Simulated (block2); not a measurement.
**DMRG/STO-3G run of CHF3 (trifluoromethane)**

What is the vertical electron affinity of CHF3 (trifluoromethane) at DMRG/STO-3G? 

The calculation is run with block2 0.5.4.

4 further runs of the same task are left out: 3 that didn't finish, 1 set aside as unsound or not needed.

**1. The system as given**

The species is CHF3 (5 atoms), meant as a singlet with charge 0. As SMILES, `FC(F)F`. The coordinates come from a PBE0-D4/def2-TZVP relaxation.

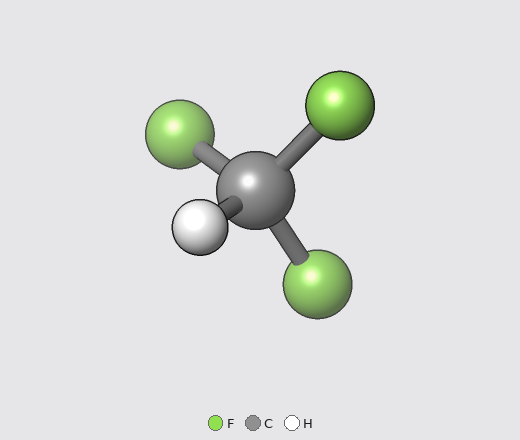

The structure, seen from a chosen angle (fluorine green, carbon grey, hydrogen white).

**2. The energy at DMRG/STO-3G**

File prepare.py:

```python
from pyscf import ao2mo, cc, dft, gto, mcscf, mp, scf
from pyscf.tools import fcidump

mol = gto.M(atom=[
    ("F", (-0.668650, -0.329700, 1.079190)),
    ("C", (0.019500, 0.056360, 0.006820)),
    ("F", (1.047350, -0.773770, -0.157470)),
    ("F", (-0.772570, -0.035090, -1.059420)),
    ("H", (0.374370, 1.082210, 0.130870)),
], basis="sto-3g", charge=0, spin=0, verbose=3, max_memory=2000)
print("basis functions          = %d" % (mol.nao))
mf = scf.RHF(mol)
mf.conv_tol = 1e-10
mf.max_cycle = 200
mf.kernel()
if not mf.converged:
    mf = mf.newton().run(mf.mo_coeff, mf.mo_occ)
print(f"E(HF)                    = {mf.e_tot:.10f}")
ref = mf
pt = mp.MP2(ref, frozen=4).run()
mycc = cc.CCSD(ref, frozen=4)
mycc.max_cycle = 150
mycc.kernel()
print("MP2 total energy         = %.10f" % (pt.e_tot))
if mycc.converged:
    print(f"E(CCSD)                  = {mycc.e_tot:.10f}")
    print("E(CCSD(T))               = %.10f" % (mycc.e_tot + mycc.ccsd_t()))
    print(f"T1 diagnostic            = {mycc.get_t1_diagnostic():.4f}")
ks = dft.RKS(mol, xc="tpssh").set(conv_tol=1e-9, verbose=3).run()
if ks.converged:
    print(f"E(TPSSh)                 = {ks.e_tot:.8f}")
ks = dft.RKS(mol, xc="tpss").set(conv_tol=1e-9, verbose=3).run()
if ks.converged:
    print(f"E(TPSS)                  = {ks.e_tot:.8f}")
ks = dft.RKS(mol, xc="blyp").set(conv_tol=1e-9, verbose=3).run()
if ks.converged:
    print(f"E(BLYP)                  = {ks.e_tot:.8f}")
ks = dft.RKS(mol, xc="pbe").set(conv_tol=1e-9, verbose=3).run()
if ks.converged:
    print(f"E(PBE)                   = {ks.e_tot:.8f}")
ks = dft.RKS(mol, xc="m062x").set(conv_tol=1e-9, verbose=3).run()
if ks.converged:
    print("E(M06-2X)                = %.8f" % (ks.e_tot))
occ_no, mo = mcscf.addons.make_natural_orbitals(mp.MP2(mf, frozen=4).run())
mf.mo_coeff = mo
cas = mcscf.CASCI(mf, 17, 26)
h1, ecore = cas.get_h1eff()
fcidump.from_integrals("FCIDUMP", h1, cas.get_h2eff(), 17, 26, nuc=ecore, ms=0)
```

File dmrg.conf:

```
sym c1
orbitals FCIDUMP
nelec 26
spin 0
irrep 1
occ 2 2 2 2 2 2 2 2 2 2 2 2 2 0 0 0 0
cbias 0.2
schedule
0 75 1E-09 1E-04
2 112 1E-09 1E-04
6 150 1E-09 1E-05
9 150 1E-10 0.0
end
maxiter 15
sweep_tol 1E-07
fiedler
mem 2g
num_thrds 1
prefix ./tmp
outputlevel 1
```

On the command line:

```bash
$ python prepare.py && block2main dmrg.conf
```

The program printed:

```text
$ python prepare.py
basis functions          = 21
converged SCF energy = -332.093482356718
E(HF)                    = -332.0934823567
E(RMP2) = -332.187817340701  E_corr = -0.0943349839836787
E(SCS-RMP2) = -332.19418876483  E_corr = -0.100706408112251
E(CCSD) = -332.213150475846  E_corr = -0.1196681191281893
MP2 total energy         = -332.1878173407
E(CCSD)                  = -332.2131504758
CCSD(T) correction = -0.00372340485711021
E(CCSD(T))               = -332.2168738807
T1 diagnostic            = 0.0085
converged SCF energy = -333.42681770004
E(TPSSh)                 = -333.42681770
converged SCF energy = -333.439330429356
E(TPSS)                  = -333.43933043
converged SCF energy = -333.263351289846
E(BLYP)                  = -333.26335129
converged SCF energy = -333.047928256749
E(PBE)                   = -333.04792826
converged SCF energy = -333.40568029026
E(M06-2X)                = -333.40568029
E(RMP2) = -332.187817340701  E_corr = -0.0943349839836787
E(SCS-RMP2) = -332.19418876483  E_corr = -0.100706408112251

$ block2main dmrg.conf

********************************** INPUT START **********************************
sym                                                             c1
orbitals                                                   FCIDUMP
nelec                                                           26
spin                                                             0
irrep                                                            1
occ                              2 2 2 2 2 2 2 2 2 2 2 2 2 0 0 0 0
cbias                                                          0.2
maxiter                                                         15
sweep_tol                                                    1E-07
fiedler
mem                                                             2g
num_thrds                                                        1
prefix                                                       ./tmp
outputlevel                                                      1
schedule                  Sweep   0-   1 : Mmps =    75 Noise =    0.0001 DavTol =     1e-09
                          Sweep   2-   5 : Mmps =   112 Noise =    0.0001 DavTol =     1e-09
                          Sweep   6-   8 : Mmps =   150 Noise =     1e-05 DavTol =     1e-09
                          Sweep   9-  14 : Mmps =   150 Noise =         0 DavTol =     1e-10
********************************** INPUT END   **********************************

SPIN ADAPTED - REAL DOMAIN - DOUBLE PREC
qc mpo type =  QCTypes.Conventional
 UseMainStack = 0 MinDiskUsage = 1 MinMemUsage = 0 IBuf = 0 OBuf = 0
 FPCompression: prec = 1.00e-16 chunk = 1024
 IMain = 0 B / 134 MB DMain = 0 B / 687 MB ISeco = 0 B / 57.2 MB DSeco = 0 B / 1.01 GB
 OpenMP = 1 TBB = 0 BLIS = 0 MKL = NONE  SeqType = Tasked AlignType = None MKLIntLen = 4
 THREADING = 2 layers : Global | Operator BatchedGEMM
 NUMBER : Global = 1 Operator = 1 Quanta = 0 MKL = 1
 COMPLEX = 1 SINGLE-PREC = 1 KSYMM = 0
using fiedler reorder =  [16  9 10 15 14 13 11 12  2  0  1  6  8  7  4  3  5]
read integral finished 0.024738915031775832
integral sym error =            0
MinMPOMemUsage =  False
MPS =  CCRRRRRRRRRRRRRRR 0 2 < N=26 S=0 PG=0 >
GS INIT MPS BOND DIMS =       1     3    10    35    80    80    86    84    83    83    81    83    76    80    35    10     3     1
pre-mpo memory usage =  156 MB
build mpo start ...
build mpo finished ... Tread = 0.000 Twrite = 0.000 T = 0.033
simpl mpo start ...
simpl mpo finished ... Tread = 0.000 Twrite = 0.000 T = 0.116
GS MPO BOND DIMS =      22    29    40    55    74    97   124   155   155   124    97    74    55    40    29    22     1
build 1pdm mpo 0.2157505969516933
build identity mpo 0.21754132001660764
memory usage =  191 MB
para mpo finished 0.21827209903858602
env init finished 0.5993617221247405

Sweep =    0 | Direction =  forward | Bond dimension =   75 | Noise =  1.00e-04 | Dav threshold =  1.00e-09
Time elapsed =      1.195 | E =    -332.1865164636 | DW = 5.42682e-07

Sweep =    1 | Direction = backward | Bond dimension =   75 | Noise =  1.00e-04 | Dav threshold =  1.00e-09
Time elapsed =      3.159 | E =    -332.2158846000 | DE = -2.94e-02 | DW = 5.24996e-05

Sweep =    2 | Direction =  forward | Bond dimension =  112 | Noise =  1.00e-04 | Dav threshold =  1.00e-09
Time elapsed =      5.689 | E =    -332.2170291025 | DE = -1.14e-03 | DW = 2.75526e-05

Sweep =    3 | Direction = backward | Bond dimension =  112 | Noise =  1.00e-04 | Dav threshold =  1.00e-09
Time elapsed =      9.273 | E =    -332.2173370741 | DE = -3.08e-04 | DW = 2.86521e-05

Sweep =    4 | Direction =  forward | Bond dimension =  112 | Noise =  1.00e-04 | Dav threshold =  1.00e-09
Time elapsed =     12.445 | E =    -332.2173666287 | DE = -2.96e-05 | DW = 4.44469e-05

Sweep =    5 | Direction = backward | Bond dimension =  112 | Noise =  1.00e-04 | Dav threshold =  1.00e-09
Time elapsed =     15.839 | E =    -332.2173841148 | DE = -1.75e-05 | DW = 3.09592e-05

Sweep =    6 | Direction =  forward | Bond dimension =  150 | Noise =  1.00e-05 | Dav threshold =  1.00e-09
Time elapsed =     21.105 | E =    -332.2174998416 | DE = -1.16e-04 | DW = 1.20707e-05

Sweep =    7 | Direction = backward | Bond dimension =  150 | Noise =  1.00e-05 | Dav threshold =  1.00e-09
Time elapsed =     27.671 | E =    -332.2175722029 | DE = -7.24e-05 | DW = 1.34242e-05

Sweep =    8 | Direction =  forward | Bond dimension =  150 | Noise =  1.00e-05 | Dav threshold =  1.00e-09
Time elapsed =     34.253 | E =    -332.2175835095 | DE = -1.13e-05 | DW = 1.63113e-05

Sweep =    9 | Direction = backward | Bond dimension =  150 | Noise =  0.00e+00 | Dav threshold =  1.00e-10
Time elapsed =     40.708 | E =    -332.2175907128 | DE = -7.20e-06 | DW = 1.39583e-05

Sweep =   10 | Direction =  forward | Bond dimension =  150 | Noise =  0.00e+00 | Dav threshold =  1.00e-10
Time elapsed =     47.615 | E =    -332.2175910477 | DE = -3.35e-07 | DW = 1.39594e-05

Sweep =   11 | Direction = backward | Bond dimension =  150 | Noise =  0.00e+00 | Dav threshold =  1.00e-10
Time elapsed =     53.960 | E =    -332.2175934905 | DE = -2.44e-06 | DW = 1.38962e-05

Sweep =   12 | Direction =  forward | Bond dimension =  150 | Noise =  0.00e+00 | Dav threshold =  1.00e-10
Time elapsed =     60.924 | E =    -332.2175935047 | DE = -1.41e-08 | DW = 1.38951e-05

Final canonical form =  LLLLLLLLLLLLLLLLC 15
DMRG Energy = -332.217593504692104
```

Run time: 77 s. Hardware: 1 thread of Arm Neoverse V1, shared host; peak memory 0.27 GiB.

**3. The doublet anion: a single-point energy at DMRG/STO-3G**

File make_fcidump.py:

```python
from pyscf import ao2mo, cc, dft, gto, mcscf, mp, scf
from pyscf.tools import fcidump

geom = [
    ("F", (-0.668650, -0.329700, 1.079190)),
    ("C", (0.019500, 0.056360, 0.006820)),
    ("F", (1.047350, -0.773770, -0.157470)),
    ("F", (-0.772570, -0.035090, -1.059420)),
    ("H", (0.374370, 1.082210, 0.130870)),
]
mol = gto.M(
    atom=geom,
    basis="sto-3g",
    charge=-1,
    spin=1,
    verbose=3,
    max_memory=2000,
)
print("nao                           : %d" % (mol.nao))
mf = scf.ROHF(mol)
mf.conv_tol = 1e-10
mf.max_cycle = 200
mf.kernel()
if not mf.converged:
    mf = mf.newton().run(mf.mo_coeff, mf.mo_occ)
print(f"SCF energy                    : {mf.e_tot:.10f}")
ref = scf.UHF(mol).run(mf.make_rdm1(), conv_tol=1e-10)
pt = mp.MP2(ref, frozen=4).run()
mycc = cc.CCSD(ref, frozen=4)
mycc.max_cycle = 150
mycc.kernel()
print(f"MP2 total energy              : {pt.e_tot:.10f}")
if mycc.converged:
    print("E(CCSD)                       : %.10f" % (mycc.e_tot))
    print(f"CCSD(T) total energy          : {mycc.e_tot + mycc.ccsd_t():.10f}")
ks = dft.UKS(mol, xc="tpssh").set(conv_tol=1e-9, verbose=3).run(mf.make_rdm1())
if ks.converged:
    print(f"E(TPSSh)                      : {ks.e_tot:.8f}")
ks = dft.UKS(mol, xc="tpss").set(conv_tol=1e-9, verbose=3).run(mf.make_rdm1())
if ks.converged:
    print(f"E(TPSS)                       : {ks.e_tot:.8f}")
ks = dft.UKS(mol, xc="blyp").set(conv_tol=1e-9, verbose=3).run(mf.make_rdm1())
if ks.converged:
    print(f"E(BLYP)                       : {ks.e_tot:.8f}")
ks = dft.UKS(mol, xc="pbe").set(conv_tol=1e-9, verbose=3).run(mf.make_rdm1())
if ks.converged:
    print(f"E(PBE)                        : {ks.e_tot:.8f}")
ks = dft.UKS(mol, xc="m062x").set(conv_tol=1e-9, verbose=3).run(mf.make_rdm1())
if ks.converged:
    print("E(M06-2X)                     : %.8f" % (ks.e_tot))
cas = mcscf.CASCI(mf, 17, 27)
h1, ecore = cas.get_h1eff()
fcidump.from_integrals("FCIDUMP", h1, cas.get_h2eff(), 17, 27, nuc=ecore, ms=1)
ci = mcscf.CASCI(mf, 17, (14, 13))
ci.fix_spin_(ss=0.75)
ci.fcisolver.conv_tol = 1e-10
ci.fcisolver.max_cycle = 200
ci.kernel()
print("FCI energy                    : %.10f" % (ci.e_tot))
```

File input.conf:

```
sym c1
orbitals FCIDUMP
nelec 27
spin 1
irrep 1
occ 2 2 2 2 2 2 2 2 2 2 2 2 2 1 0 0 0
cbias 0.3
schedule
0 75 1E-08 1E-04
3 150 1E-08 1E-04
5 300 1E-08 1E-05
8 300 1E-09 0.0
end
maxiter 14
sweep_tol 1E-06
fiedler
mem 1g
num_thrds 1
prefix ./tmp
outputlevel 2
onepdm
```

On the command line:

```bash
$ python make_fcidump.py && block2main input.conf
```

The program printed:

```text
$ python make_fcidump.py
nao                           : 21
converged SCF energy = -331.481040367634
SCF energy                    : -331.4810403676
converged SCF energy = -331.483735694351  <S^2> = 0.76115556  2S+1 = 2.0111246
E(UMP2) = -331.551556619857  E_corr = -0.0678209255066412
E(SCS-UMP2) = -331.556986288947  E_corr = -0.0732505945959585
E(UCCSD) = -331.5730183637143  E_corr = -0.0892826693636472
MP2 total energy              : -331.5515566199
E(CCSD)                       : -331.5730183637
UCCSD(T) correction = -0.00256674292312848
CCSD(T) total energy          : -331.5755851066
converged SCF energy = -332.898175017685  <S^2> = 0.75207097  2S+1 = 2.0020699
E(TPSSh)                      : -332.89817502
converged SCF energy = -332.909149536622  <S^2> = 0.7515399  2S+1 = 2.0015393
E(TPSS)                       : -332.90914954
converged SCF energy = -332.73105796634  <S^2> = 0.75102572  2S+1 = 2.0010255
E(BLYP)                       : -332.73105797
converged SCF energy = -332.516836670109  <S^2> = 0.75124615  2S+1 = 2.0012458
E(PBE)                        : -332.51683667
converged SCF energy = -332.828302729994  <S^2> = 0.75298635  2S+1 = 2.0029841
E(M06-2X)                     : -332.82830273
CASCI E = -331.624078114971  E(CI) = -152.568649958020  S^2 = 0.7500000
FCI energy                    : -331.6240781150

$ block2main input.conf

[... 70 lines left out ...]
 --> Site =    1-   2 .. Mmps =   10 Ndav =  21 E =   -329.5402011694 Error = 0.00e+00 FLOPS = 1.09e+09 Tdav = 0.01 T = 0.02
[... 24 lines left out ...]
 <-- Site =   14-  15 .. Mmps =   10 Ndav =   1 E =   -331.5902106401 Error = 0.00e+00 FLOPS = 6.73e+08 Tdav = 0.00 T = 0.01
[... 24 lines left out ...]
 --> Site =    1-   2 .. Mmps =   10 Ndav =   1 E =   -331.6228329936 Error = 0.00e+00 FLOPS = 1.03e+09 Tdav = 0.00 T = 0.01
[... 24 lines left out ...]
 <-- Site =   14-  15 .. Mmps =   10 Ndav =   1 E =   -331.6230459526 Error = 0.00e+00 FLOPS = 8.46e+08 Tdav = 0.00 T = 0.01
[... 24 lines left out ...]
 --> Site =    1-   2 .. Mmps =   10 Ndav =   1 E =   -331.6237219837 Error = 0.00e+00 FLOPS = 1.35e+09 Tdav = 0.00 T = 0.02
[... 24 lines left out ...]
 <-- Site =   14-  15 .. Mmps =   10 Ndav =   1 E =   -331.6238776999 Error = 0.00e+00 FLOPS = 1.27e+09 Tdav = 0.00 T = 0.02
[... 24 lines left out ...]
 --> Site =    1-   2 .. Mmps =   10 Ndav =   1 E =   -331.6240434718 Error = 0.00e+00 FLOPS = 1.29e+09 Tdav = 0.01 T = 0.04
[... 24 lines left out ...]
 <-- Site =   14-  15 .. Mmps =   10 Ndav =   1 E =   -331.6240635152 Error = 0.00e+00 FLOPS = 1.19e+09 Tdav = 0.01 T = 0.04
[... 24 lines left out ...]
 --> Site =    1-   2 .. Mmps =   10 Ndav =   1 E =   -331.6240700225 Error = 0.00e+00 FLOPS = 1.33e+09 Tdav = 0.01 T = 0.04
[... 23 lines left out ...]
DMRG Energy = -331.624074030187273
[... 52 lines left out ...]
 <-- Site =    5-   6 .. Nterms =           23 Error =  0.000000460112/ 0.000000000000 FLOPS = 4.16e+09 Tmult = 0.04 T = 0.15
 <-- Site =    4-   5 .. Nterms =           25 Error =  0.000000048351/ 0.000000000000 FLOPS = 3.75e+09 Tmult = 0.02 T = 0.13
 <-- Site =    3-   4 .. Nterms =           27 Error =  0.000000000000/ 0.000000000000 FLOPS = 3.03e+09 Tmult = 0.01 T = 0.11
 <-- Site =    2-   3 .. Nterms =           29 Error =  0.000000000000/ 0.000000000000 FLOPS = 2.11e+09 Tmult = 0.00 T = 0.10
 <-- Site =    1-   2 .. Nterms =           31 Error =  0.000000000000/ 0.000000000000 FLOPS = 1.83e+09 Tmult = 0.00 T = 0.09
 <-- Site =    0-   1 .. Nterms =           33 Error =  0.000000000000/ 0.000000000000 FLOPS = 1.42e+09 Tmult = 0.00 T = 0.05
[... 7 lines left out ...]
NPDM Sorting | Nsites =    17 | Nmaxops =  2 | DotSite = 2 | SymbolFree = T | Compressed = T | LowMem = F | Mem = 2.26 KB
 Site =     0 ..  T = 0.000
 Site =     1 ..  T = 0.000
 Site =     2 ..  T = 0.000
 Site =     3 ..  T = 0.000
 Site =     4 ..  T = 0.000
 Site =     5 ..  T = 0.000
 Site =     6 ..  T = 0.000
 Site =     7 ..  T = 0.000
 Site =     8 ..  T = 0.000
 Site =     9 ..  T = 0.000
 Site =    10 ..  T = 0.000
 Site =    11 ..  T = 0.000
 Site =    12 ..  T = 0.000
 Site =    13 ..  T = 0.000
 Site =    14 ..  T = 0.000
 Site =    15 ..  T = 0.000
Ttotal =      0.001

DMRG OCC =   1.997 1.997 1.998 1.988 1.989 1.992 1.985 1.996 1.996 1.996 1.987 1.986 1.952 0.058 0.996 0.040 0.045
```

Run time: 6.2 min. Hardware: 1 thread of Arm Neoverse V1, shared host; peak memory 0.52 GiB.

**4. Results**

Level: DMRG/STO-3G, 4 core orbitals frozen.

| quantity | value |
| --- | --- |
| run 1, DMRG/STO-3G: total energy | -332.21759 Eh |
| run 1, DMRG/STO-3G: T1 diagnostic of the CCSD step | 0.009 |
| doublet anion: total energy | -331.62407 Eh |
| vertical electron affinity (to the doublet anion) | -16.150 eV |

What this shows: The anion lies 16.15 eV (1558 kJ/mol) above the neutral: the electron isn't bound at this level, and such a value depends on the basis. Without diffuse functions anions come out too high. In a minimal basis such a difference can be off by several eV, whatever the method.
